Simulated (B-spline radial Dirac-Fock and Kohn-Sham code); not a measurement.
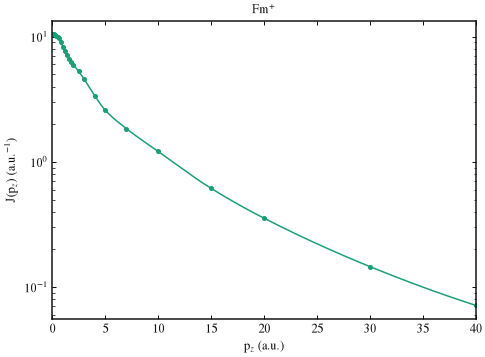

Fig. 1. The total Compton profile J(pz). Species: fermium in charge state +1 (Fm⁺) in the configuration [Rn] 5f12 6d1, which is not the ground configuration. Computed with a B-spline radial code: the impulse approximation on the Dirac–Fock momentum density (average of configuration).

What can be read from it?

J(0) = 10.5 a.u.⁻¹; the profile falls to half at pz ≈ 2.5 a.u. and is 5.99 at 2 a.u. and 3.39 at 4 a.u. Its area over all pz is the number of electrons, 99.
